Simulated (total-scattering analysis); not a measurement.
# Simulated diffraction from liquid Zr

The sample is liquid Zr at 2510 K, 600 atoms in a periodic box. The method: classical molecular dynamics, EAM Zr potential (Mendelev and Ackland, Philos. Mag. Lett. 87, 349 (2007)). The density is 5.92 g/cm³. All curves are averages over 8.0 ps. How it was made: 600 atoms placed at random at 6.06 g/cm³, melted at 2870 K for 8 ps, cooled at 100 K/ps.

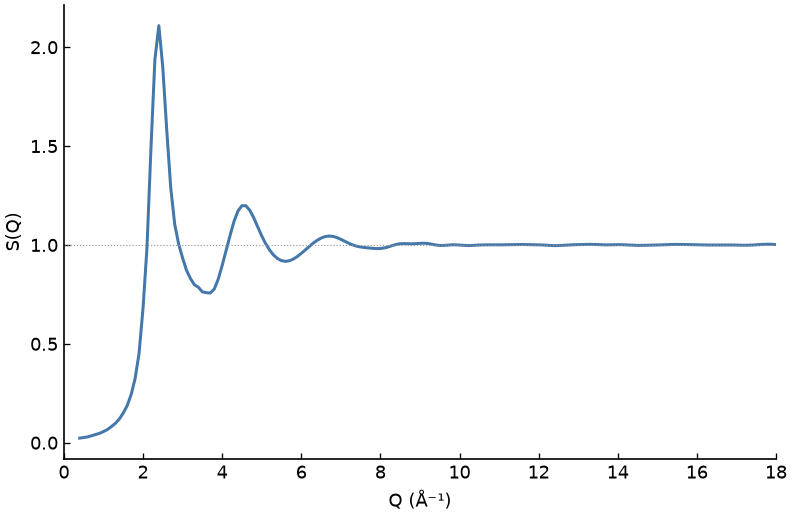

S(Q) has its highest peak at Q = 2.39 Å⁻¹, where it reaches about 2.1. With a single element every pair has the same weight, so X-rays and neutrons give the same S(Q). The nearest neighbours lie 2.98 Å apart. Another peak follows at 4.5 Å⁻¹.

Run time: 48 s on 1 thread of Arm Neoverse V1, shared host (LAMMPS, dynamics of 37434 steps in all, Zr, 600 atoms).
